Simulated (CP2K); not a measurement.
# CH2ClF (chlorofluoromethane) at PM3

Aim: the vertical electron affinity of CH2ClF (chlorofluoromethane) at PM3, from 2 runs. 

The calculation is run with CP2K 2026.2.

1 further run of the same task is left out (it didn't finish).

### Step 1. The molecule

The species is CH2ClF (5 atoms), meant as a singlet with charge 0. As SMILES, `FCCl`. The shape is that of a GFN2-xTB optimisation.

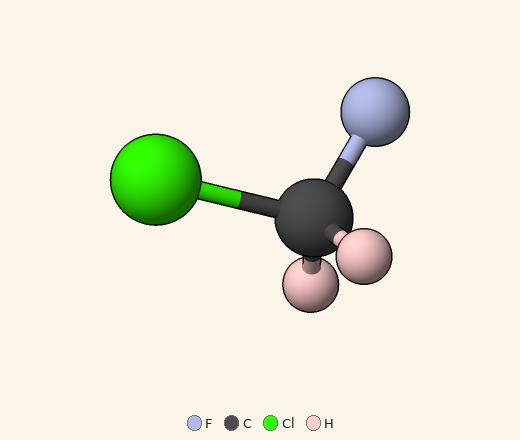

The structure, seen from a chosen angle (fluorine light blue, carbon dark grey, chlorine green, hydrogen pink).

### Step 2. Energy and gradient at PM3

File molecule.xyz:

```xyz
5

F     -0.961430     0.555620     0.759570
C      0.089310     0.086110     0.053530
Cl    -0.435760    -1.243020    -1.003820
H      0.832390    -0.297250     0.758420
H      0.475490     0.898550    -0.567690
```

File gas.inp:

```
&GLOBAL
    PROJECT gas
    RUN_TYPE ENERGY_FORCE
    PRINT_LEVEL MEDIUM
&END GLOBAL

&FORCE_EVAL
    METHOD Quickstep
    &DFT
        &QS
            METHOD PM3
            EPS_DEFAULT 1.0E-10
            &SE
                &COULOMB
                    CUTOFF [angstrom] 50
                    RC_RANGE [angstrom] 0
                &END COULOMB
                &EXCHANGE
                    CUTOFF [angstrom] 50
                    RC_RANGE [angstrom] 0
                &END EXCHANGE
            &END SE
        &END QS
        &POISSON
            PERIODIC NONE
            POISSON_SOLVER ANALYTIC
        &END POISSON
        &SCF
            SCF_GUESS ATOMIC
            EPS_SCF 1.0E-06
            MAX_SCF 100
            ADDED_MOS 8
            &DIAGONALIZATION
                ALGORITHM STANDARD
            &END DIAGONALIZATION
            &MIXING
                METHOD DIRECT_P_MIXING
                ALPHA 0.4
            &END MIXING
        &END SCF
        &PRINT
            &MOMENTS
                PERIODIC F
                REFERENCE COM
                MAX_MOMENT 1
            &END MOMENTS
            &MO ON
                ENERGIES T
                OCCUPATION_NUMBERS T
                NDIGITS 6
                &EACH
                    QS_SCF 0
                &END EACH
                ADD_LAST NUMERIC
            &END MO
            &HIRSHFELD OFF
            &END HIRSHFELD
        &END PRINT
    &END DFT
    &SUBSYS
        &CELL
            ABC 17.8 18.1 17.8
            PERIODIC NONE
        &END CELL
        &TOPOLOGY
            COORD_FILE_NAME molecule.xyz
            COORD_FILE_FORMAT XYZ
            &CENTER_COORDINATES
            &END CENTER_COORDINATES
        &END TOPOLOGY
    &END SUBSYS
    &PRINT
        &FORCES ON
        &END FORCES
    &END PRINT
&END FORCE_EVAL
```

Launch:

```
OMP_NUM_THREADS=1 cp2k.psmp -i gas.inp > gas.out 2>&1
```

The log of the run:

```text
CP2K| version string:                                       CP2K version 2026.2
[...]
 GLOBAL| Method name                                                        CP2K
[...]
 GLOBAL| Run type                                                   ENERGY_FORCE
[...]
 *** WARNING in qs_environment.F:2210 :: More added MOs requested than     ***
 *** available. The full set of unoccupied MOs will be used. Use           ***
 *** 'ADDED_MOS -1' to always use all available MOs and to get rid of this ***
[...]
                             - Atoms:                                          5
[...]
                             - Spherical basis functions:                     14
[...]
 Number of electrons:                                                         20
[...]
     1 P_Mix/Diag. 0.40E+00    0.0     0.60401771       -30.2160661314 -3.02E+01
[...]
    16 DIIS/Diag.  0.19E-06    0.0     0.00000050       -33.3162580843 -5.95E-11
  *** SCF run converged in    16 steps ***
  Core-core repulsion energy [eV]:                            924.44802361444567
  Core Hamiltonian energy [eV]:                             -1461.77104090629268
  Two-electron integral energy [eV]:                         -738.51694020817456
  Electronic energy [eV]:                                   -1831.02951101038002
  Total energy [eV]:                                         -906.58148739593435
  Atomic reference energy [eV]:                               904.09415309296242
  Heat of formation [kcal/mol]:                               -57.35929621217467
[...]
 SE_DIPOLE| Moment [Debye]         -1.48742095      -0.47895213      -0.03196369
 SE_DIPOLE| Derivative [a.u.]       0.00000000       0.00000000       0.00000000
 ENERGY| Total FORCE_EVAL ( QS ) energy [hartree]            -33.316258084298852
 FORCES| Atomic forces [hartree/bohr]
 FORCES|   Atom     x               y               z               |f|
 FORCES|      1  9.88535919E-04  9.79531828E-04  6.18439162E-04   1.52287651E-03
 FORCES|      2 -5.38048040E-03  8.89390585E-04  2.52382541E-03   6.00918295E-03
 FORCES|      3 -2.32769568E-03 -6.58150730E-03 -5.30435252E-03   8.76758582E-03
 FORCES|      4  3.60932494E-03  1.27470755E-03  2.24424350E-03   4.43719898E-03
 FORCES|      5  3.11031523E-03  3.43787734E-03 -8.21555609E-05   4.63678886E-03
 FORCES| Sum    -3.88578059E-16 -6.38378239E-16 -3.88578059E-16
 FORCES| Total atomic force                                       8.42325704E-16
[...]
```

It took 1.4 s on 1 thread of Intel Xeon Platinum 8175M at 2.50GHz (Skylake/Cascade Lake), shared host; peak memory 0.18 GiB.

### Step 3. The doublet anion at the same level

molecule.xyz is that of step 2.

File gas.inp:

```
&global
 project_name gas
 run_type ENERGY_FORCE
 print_level MEDIUM
&end global

&force_eval
 method QUICKSTEP
 &dft
  charge -1
  multiplicity 2
  lsd T
  &qs
   method PM3
   eps_default 1.0E-10
   &se
    &coulomb
     cutoff [angstrom] 50
     rc_range [angstrom] 0
    &end coulomb
    &exchange
     cutoff [angstrom] 50
     rc_range [angstrom] 0
    &end exchange
   &end se
  &end qs
  &poisson
   periodic NONE
   poisson_solver ANALYTIC
  &end poisson
  &scf
   scf_guess ATOMIC
   eps_scf 1.0E-06
   max_scf 50
   &ot ON
    minimizer DIIS
    preconditioner FULL_SINGLE_INVERSE
   &end ot
   &outer_scf
    eps_scf 1.0E-06
    max_scf 5
   &end outer_scf
  &end scf
  &print
   &moments
    periodic F
    reference COM
    max_moment 1
   &end moments
   &mo_cubes
    nlumo 5
    nhomo -1
    write_cube F
   &end mo_cubes
   &hirshfeld OFF
   &end hirshfeld
  &end print
 &end dft
 &subsys
  &cell
   abc [angstrom] 17.8 18.1 17.8
   periodic NONE
  &end cell
  &topology
   coord_file_name molecule.xyz
   coord_file_format XYZ
   &center_coordinates
   &end center_coordinates
  &end topology
 &end subsys
 &print
  &forces ON
  &end forces
 &end print
&end force_eval
```

Launch:

```
OMP_NUM_THREADS=1 cp2k.psmp -i gas.inp > gas.out 2>&1
```

The log of the run:

```text
CP2K| version string:                                       CP2K version 2026.2
[...]
 GLOBAL| Method name                                                        CP2K
[...]
 GLOBAL| Run type                                                   ENERGY_FORCE
[...]
                             - Atoms:                                          5
[...]
                             - Spherical basis functions:                     14
[...]
 Number of electrons:                                                         11
[...]
     1 OT DIIS     0.80E-01    0.1     0.19653776       -31.4827380894 -3.15E+01
[...]
    32 OT DIIS     0.80E-01    0.0     0.00000097       -33.3051178727 -9.91E-11
  *** SCF run converged in    32 steps ***
  Core-core repulsion energy [eV]:                            924.44802361444567
  Core Hamiltonian energy [eV]:                             -1505.66742094005849
  Two-electron integral energy [eV]:                         -650.11789899038968
  Electronic energy [eV]:                                   -1830.72637043525333
  Total energy [eV]:                                         -906.27834682080754
  Atomic reference energy [eV]:                               904.09415309296242
  Heat of formation [kcal/mol]:                               -50.36870792580972
[...]
 SE_DIPOLE| Moment [Debye]         -0.52406809      -1.49520976      -1.20685024
 SE_DIPOLE| Derivative [a.u.]       0.00000000       0.00000000       0.00000000
 *** WARNING in qs_scf_post_se.F:140 :: Printing of MO cube files not ***
 *** implemented for Semi-Empirical method.                           ***
 ENERGY| Total FORCE_EVAL ( QS ) energy [hartree]            -33.305117872757563
 FORCES| Atomic forces [hartree/bohr]
 FORCES|   Atom     x               y               z               |f|
 FORCES|      1 -7.18854630E-03  1.38874902E-02  1.44596615E-02   2.12983424E-02
 FORCES|      2  2.37118330E-02  4.96294824E-02  3.86442219E-02   6.72213689E-02
 FORCES|      3 -2.67401465E-02 -7.79118480E-02 -6.30640798E-02   1.03741841E-01
 FORCES|      4  5.07326449E-03  7.07457932E-03  5.08106884E-03   1.00799279E-02
 FORCES|      5  5.14359526E-03  7.32029616E-03  4.87912757E-03   1.01906425E-02
 FORCES| Sum    -5.55111512E-17  3.05311332E-16  4.99600361E-16
 FORCES| Total atomic force                                       5.88130103E-16
[...]
```

Wall time 5.1 s (1 thread of Intel Xeon Platinum 8175M at 2.50GHz (Skylake/Cascade Lake), shared host); peak memory 0.19 GiB.

### Step 4. What came out

Level: PM3.

| quantity | value |
| --- | --- |
| singlet CH2ClF: total energy | -33.31626 Eh |
| singlet CH2ClF: dipole moment | 1.56 D |
| singlet CH2ClF: HOMO energy | -10.85 eV |
| singlet CH2ClF: LUMO energy | 0.61 eV |
| singlet CH2ClF: HOMO–LUMO gap | 11.47 eV |
| singlet CH2ClF: heat of formation | -57.4 kcal/mol |
| singlet CH2ClF: largest force on an atom | 0.451 eV/Å |
| doublet anion: total energy | -33.30512 Eh |
| doublet anion: heat of formation at this unrelaxed shape | -50.4 kcal/mol |
| doublet anion: largest force on an atom | 5.335 eV/Å |
| vertical electron affinity (to the doublet anion) | -0.303 eV |

What this shows: The anion lies 0.30 eV (7.0 kcal/mol) above the neutral: the electron isn't bound at this level. The largest force (singlet CH2ClF) is 0.45 eV/Å: the shape isn't a stationary point for this species at this level.
